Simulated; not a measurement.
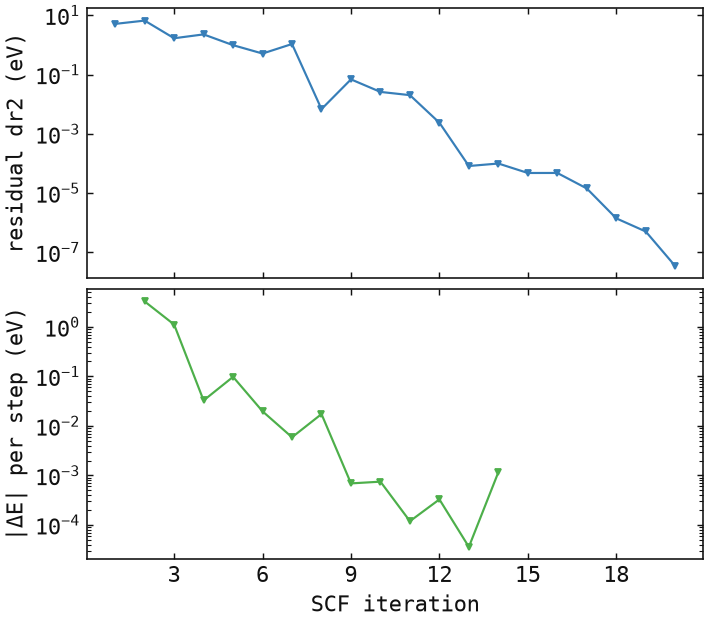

The plot shows the SCF iterations of a calculation: density residual dr2, step-to-step change of the Harris–Foulkes energy. Energy differences below 3 × 10⁻⁶ eV aren't drawn. The starting density is a sum of atomic densities corrected by a trained network.

- system: O32Mg30Li (defect cell, 63 atoms in the cell, total charge −1)
- method: unnamed code, DFT, r2SCAN, PAW, plane waves; cutoff 500 eV, 1×1×1 k-mesh

Was self-consistency reached?

Answer. It converged, after 20 iterations. The residual falls unevenly and jumps up by a factor of two or more twice on the way down. From the first spectrum the program read the system as an insulator and chose the Resta preconditioner.

What is the residual at the start and at the end?

Answer. It starts near 5 and ends near 3 × 10⁻⁸ eV.

Time and hardware: the r2SCAN single point behind this (63 atoms in its input) took 51 s (wall time) on 7 threads of Arm Neoverse V2. The host was shared, and the program was a development build.
